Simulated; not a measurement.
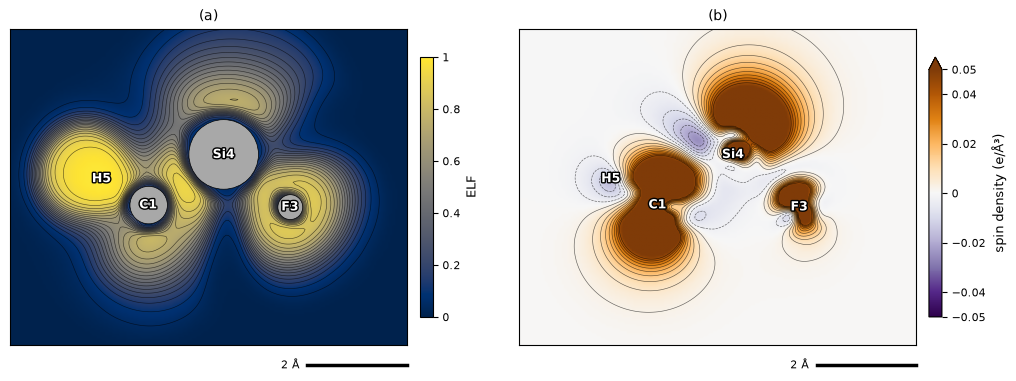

Figure. CH2F2Si (SMILES [CH2][Si-](F)F) (charge −1, doublet). (a) electron localisation function; (b) spin density on the plane of atoms C1, Si4 and F3. Grey discs cover the atomic cores in the ELF map.

Geometry: B3LYP-D3(BJ)/def2-SVPD.

Method: isolated molecule in a Gaussian basis; Kohn-Sham density functional theory, functional PBE0.

```xyz
6

C     0.5596    0.6307   -0.0971
F    -0.3025   -0.0735    2.5242
F     0.7103   -1.9761    1.0396
Si   -0.3114   -0.6143    0.9042
H     0.1304    1.6461   -0.0896
H     0.8335    0.3253   -1.1203
```

Question: Describe what can be read from this map.

Answer: The section cuts through C, F, Si and H sites. Si–F (1.71 Å): the ELF peaks at about 0.85 in the valence shell of F, 0.6 Å from its nucleus, and is about 0.55 at the midpoint. C–Si (1.82 Å): the ELF peaks at about 0.95 between the atoms (localised, covalent bonding). C–H (1.10 Å): the ELF climbs to about 1 towards the hydrogen, as it does in any bond to H; a covalent bond by its length. The ELF also peaks beside F3, away from the bonds: non-bonding electrons, paired or unpaired. The unpaired spin (1 electron) lies mostly on Si4 (about 0.5) and C1 (about 0.4), in electrons by Hirshfeld's partition.

The run behind this (6 atoms in its input) took 3.3 s (wall time) on 2 threads of Intel Xeon 6975P-C (Granite Rapids). Launch command: `dft run input.yaml --threads 2 --pin off --max-ram 4350MiB --events-out events.jsonl --progress --plain --runs-dir runs`. The host was shared, and the program was a development build.
